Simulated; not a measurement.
**BH$_{3}$O···CH$_{4}$: density, localisation and related maps**

Input

```
crystal:
  periodic: [false, false, false]
  atoms:
    - {symbol: B, position_ang: [-0.186162, 0.327347, -1.665271]}
    - {symbol: O, position_ang: [-1.514727, 0.160907, -1.506701]}
    - {symbol: H, position_ang: [0.528846, -0.615114, -1.876426]}
    - {symbol: H, position_ang: [0.229781, 1.446606, -1.594074]}
    - {symbol: H, position_ang: [-0.491685, 0.180583, 1.491135]}
    - {symbol: C, position_ang: [0.546641, -0.113327, 1.642656]}
    - {symbol: H, position_ang: [-1.795560, -0.755264, -1.574071]}
    - {symbol: H, position_ang: [0.701448, -1.123906, 1.264993]}
    - {symbol: H, position_ang: [0.780443, -0.085607, 2.706580]}
    - {symbol: H, position_ang: [1.200876, 0.577774, 1.111280]}
basis:
  gaussian: {orbitals: def2-TZVPP}
hamiltonian: {xc: pbe0, dispersion: d4}
output: {orbitals: {seedname: orbitals}}
```

Command:

```sh
dft run in.yaml --threads 2 --pin off --events-out ev --progress --plain --max-ram 4352MiB
```

The reactant side of a reaction path; geometry: PBE0-D4/def2-TZVP.

All numbers below come from RKS PBE0-D4/def2-TZVPP.

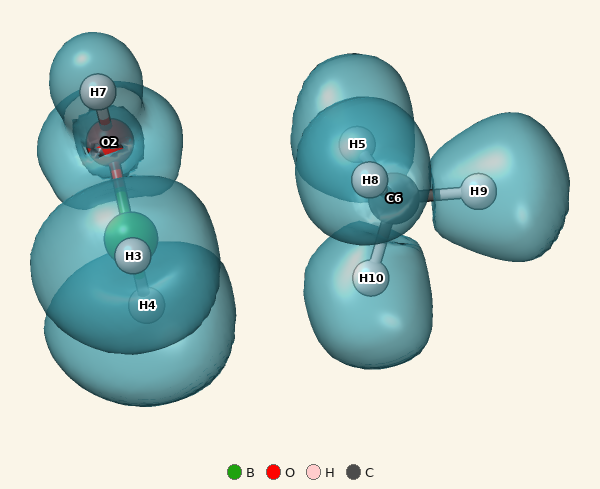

Figure 1. Isosurface of the ELF at 0.75 (cyan), seen across its widest extent. Only the valence region is drawn (cores and ρ < 0.01 e/Å³ removed).

> Where are the electrons localised?

The ELF exceeds this value in six regions around hydrogen nuclei and one joined region spread over several atoms (H, O), in which their bonds and any lone pairs are merged. Profiles from the grid: C6···B1 (3.42 Å): the ELF dips to about 0 between them: a non-bonded, intermolecular contact. B–O (1.35 Å): the ELF peaks at about 0.90 between the atoms (a polar covalent bond).

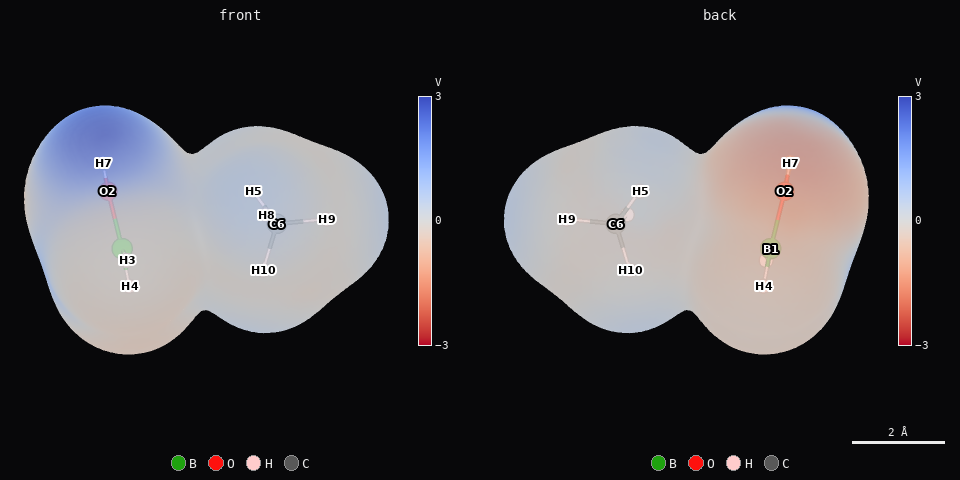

Figure 2. The molecular electrostatic potential painted on the density surface at 0.001 e/bohr³, seen from the front and from behind; the colour scale runs from red (negative) to blue (positive).

> Which sites attract a positive test charge, and which a negative one?

A positive charge is drawn to the negative regions and a negative charge to the positive ones. The most negative region (about −1.1 V) lies over O2, the most positive (about +2.2 V) over H7. O2 is a likely acceptor of a hydrogen bond.

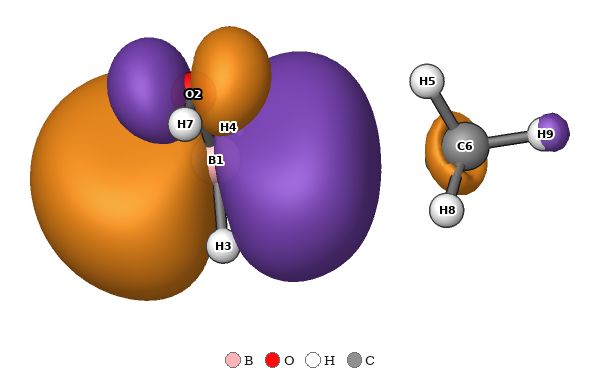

Figure 3. The LUMO at ±0.08 Å⁻³ᐟ² (orange and purple are the two phases), seen from one side.

> Describe this orbital and give its energy.

Its weight (Hirshfeld) is mainly on B1 (about 60 %), O2 (about 15 %), H3 (about 10 %) and H4 (about 10 %). Its energy is −0.33 eV.

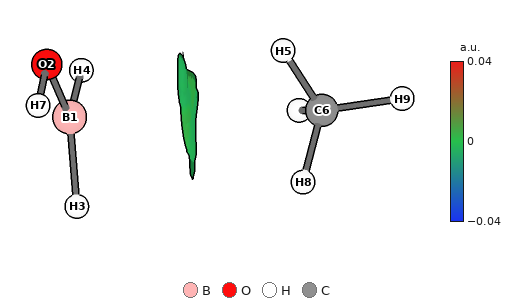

Figure 4. Non-covalent interaction (NCI) plot: the surface where the reduced density gradient is 0.5, for densities under 0.05 a.u., coloured by sign(λ₂)ρ; seen from one side.

> Which non-covalent interactions does the plot reveal?

Between B1 on one side and C6 on the other: a weak contact (green).

Time and hardware: a run of the PBE0-D4/def2-TZVPP calculation behind this (10 atoms in its input) took 2 s (wall time) on 2 threads of Arm Neoverse V1. The host was shared with other jobs. The program was a development build.
